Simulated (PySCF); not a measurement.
## Electronic structure of C7H19NSi in real space

The calculation's input:

```
{"job": {"xc": "KT3", "basis": "6-31G*", "kind": "nmr", "pop": true}, "charge": 0, "multiplicity": 1}
C     -2.324565     0.150393     1.815245
C     -2.071933    -0.429528     0.425523
C     -2.682697     0.484065    -0.631477
C     -0.578233    -0.700765     0.196192
C     -0.375450    -1.712436    -0.932653
Si     0.462951     0.861918    -0.133754
N      2.117021     0.388667    -0.222531
C      2.731705    -0.519301     0.713818
C      3.079012     1.301459    -0.784119
H     -1.843159     1.118864     1.919109
H     -1.936407    -0.511798     2.586678
H     -3.392199     0.278996     1.983585
H     -2.591866    -1.396578     0.372443
H     -2.465442     0.122346    -1.632468
H     -2.287516     1.491932    -0.536547
H     -3.764021     0.525783    -0.512962
H     -0.217350    -1.175581     1.115921
H     -0.911405    -2.639168    -0.724039
H      0.679517    -1.947434    -1.050398
H     -0.737041    -1.318102    -1.879047
H      0.186947     1.900711     0.881075
H      0.196329     1.422954    -1.462797
H      1.992593    -1.210139     1.107296
H      3.192892     0.014238     1.554791
H      3.515159    -1.094533     0.210243
H      3.889227     0.741253    -1.259260
H      2.597132     1.925624    -1.530571
H      3.517901     1.953518    -0.018666
```

Run with:

```sh
OMP_NUM_THREADS=1 python ens_run.py task.json out
```

Geometry: GFN2-xTB.

Level of theory: PySCF 2.14.0, KT3/6-31G*, SCF density, gas phase, non-relativistic.

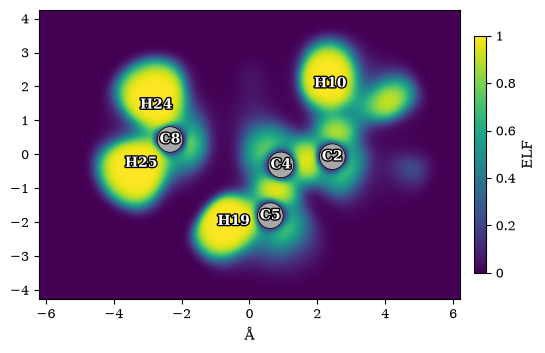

Figure 1. ELF on the plane of atoms C4, C5 and H19. Grey discs cover the atomic cores.

**Describe what can be read from this map.**

- Atoms in the plane: C and H.
- C–C (1.54 Å): the ELF peaks at about 0.95 between the atoms; a covalent bond.
- C–H (1.09 Å): the ELF climbs to about 1 towards the hydrogen, as it does in any bond to H; an ordinary covalent bond to hydrogen.

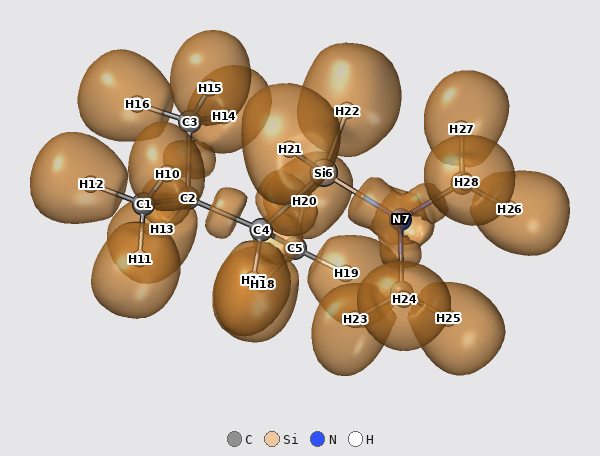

Figure 2. Isosurface of the electron localisation function at 0.75 (orange), seen at a tilt. Only the valence region is drawn (cores and ρ < 0.01 e/Å³ removed).

**What do the ELF domains correspond to?**

The ELF exceeds this value in four regions between bonded C–C atoms (shared pairs), one region between bonded C–Si atoms (shared pairs), 19 regions around hydrogen nuclei and one region on N in which the atom's valence shell and bonds are merged. Profiles from the grid: C–N (1.44 Å): the ELF peaks at about 0.90 between the atoms: a covalent bond. C–C (1.52 Å): the ELF peaks at about 0.95 between the atoms; a shared electron pair.

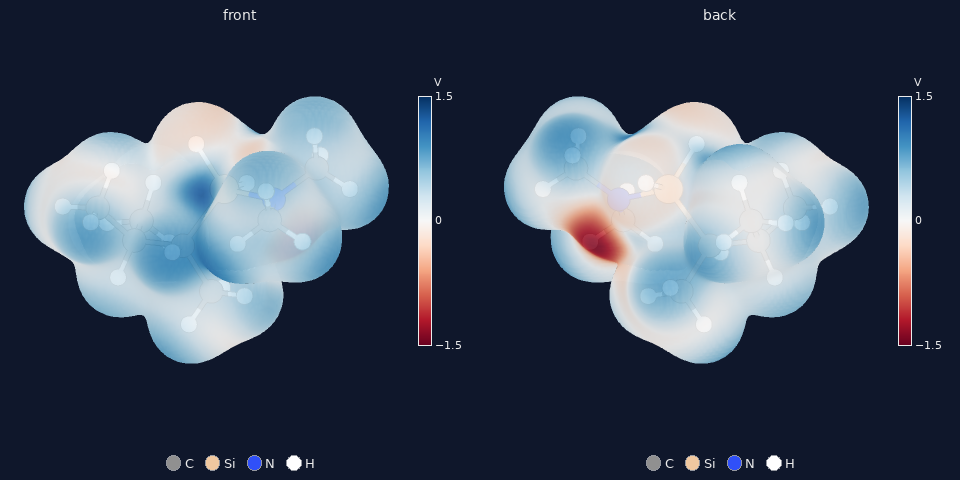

Figure 3. The electrostatic potential painted on the density surface at 0.004 e/bohr³, seen from the front and from behind; red is negative and blue positive.

**Where is the surface potential most negative and most positive?**

The most negative region (about −1.3 V, or −30 kcal/mol for a unit charge) lies over N7, the most positive (about +1.0 V, or +23 kcal/mol for a unit charge) over Si6 and H23. N7 is a likely acceptor of a hydrogen bond.

**What dipole moment does the calculation give?**

Its dipole moment is 0.66 D.

Timing: the KT3/6-31G* NMR shielding run behind this (28 atoms in its input) took 52 s of wall time on one thread of Arm Neoverse V2, with a peak memory of 0.71 GiB. The host was shared with other jobs.
